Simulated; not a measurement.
# A thicker film of CaO (110) from two thinner ones

In a field along its normal an insulating film takes a dipole p. Written as a length, p/(ε₀AE), it should grow by 1 − 1/ε for each ångström added.

Set-up. Plane waves with PAW datasets (the program's set soft_2), PBEsol; rocksalt films relaxed at a bulk in-plane lattice constant near the measured one, then held in weak fields of both signs with a dipole correction (A is the cell's area, E the outer field).

| run | distance between the outer atoms (Å) | p/(ε₀AE) (Å) |
| --- | --- | --- |
| 5 units | 6.487 | 7.355 |
| 8 units | 11.520 | 11.006 |
| 12 units | 18.227 | ? |

Q: Estimate the withheld value from the rows shown.

Two rows fix a line: slope = (11.006 − 7.355) / (11.520 − 6.487) = 0.7254, intercept 2.6494. That slope means ε = 1/(1 − 0.7254) = 3.64. At 18.227 it gives 0.7254 × 18.227 + 2.6494 = 15.871 Å, beyond the rows fitted. Rounding of the rows alone allows about ±0.003 Å there; two rows can't show whether the line holds.

The run itself gives 15.973 Å: a miss of +0.102 Å, or 0.6 % of the value. The length is met to within 1 %, though ε is more sensitive than the length: the two thickest films give ε = 3.85.

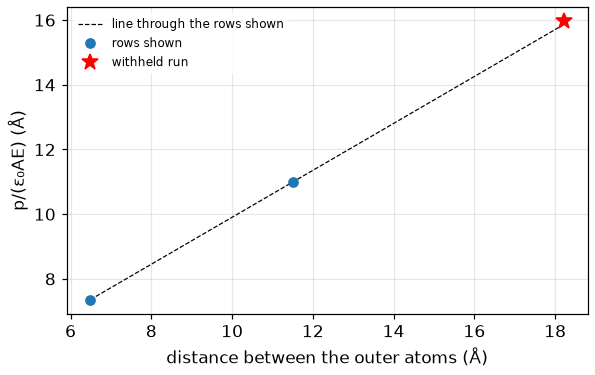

The fit and the withheld run.

Caveats: This is the electronic response alone. A unit is one step of the cut along the normal (a plane, a pair of planes or a cell), and the layers relax along it, away from their bulk spacing where the functional's lattice constant differs from the one held.

Wall times in the study that this comes from, which may hold more runs than are used here (PBEsol, CaO, k-mesh 8×6×1, cutoff 420 eV), all on 4 threads of Arm Neoverse V1, shared host:

| run | atoms | runs | wall time |
| --- | --- | --- | --- |
| relaxation of atoms | 10 | 3 | 48 to 56 s each |
| SCF | 10 | 3 | 14 to 18 s each |
| relaxation of atoms | 16 | 1 | 2.3 min |
| SCF | 16 | 3 | 35 to 42 s each |
| relaxation of atoms | 24 | 3 | 3.4 to 4.7 min each |
| SCF and DOS | 24 | 1 | 81 s |
| SCF | 24 | 2 | 94 to 96 s each |
